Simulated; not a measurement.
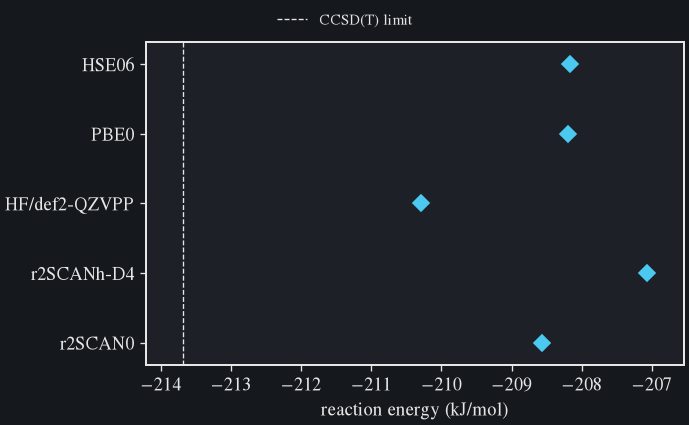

Electronic reaction energy of GaBH₃F ([BH2][GaH][F]) + C₃HF₅O (FC(F)C1(F)OC1(F)F) → GaBH₂F₂ (F[BH][GaH][F]) + C₃H₂F₄O (FC(F)C1OC1(F)F) (SMILES in brackets) at several levels (functionals in def2-TZVPP unless a basis is named), isolated molecules at PBE0-D4 triple-zeta geometries, minima by their frequencies, no zero-point or thermal terms. The line is frozen-core CCSD(T) at the basis limit (MP2 extrapolated from triple and quadruple zeta, plus CCSD(T) less MP2 in a smaller set). No dispersion term is added to HSE06, PBE0 and r2SCAN0.

Which level comes closest to the line (CCSD(T) limit), and which misses most?

Answer. Closest HF/def2-QZVPP (−210.3 kJ/mol), against −213.7 kJ/mol; farthest r2SCANh-D4 (−207.1 kJ/mol).

Give the values.

Answer.
```csv
level,kJ/mol,less CCSD(T) limit
HSE06,−208.2,5.5
PBE0,−208.2,5.5
HF/def2-QZVPP,−210.3,3.4
r2SCANh-D4,−207.1,6.6
r2SCAN0,−208.6,5.1
CCSD(T) limit,−213.7,0.0
```

Caveats: no scalar relativity up to krypton; outer-core shells are correlated without core-valence functions, which makes the correlated values less sure; one conformer of each flexible molecule.
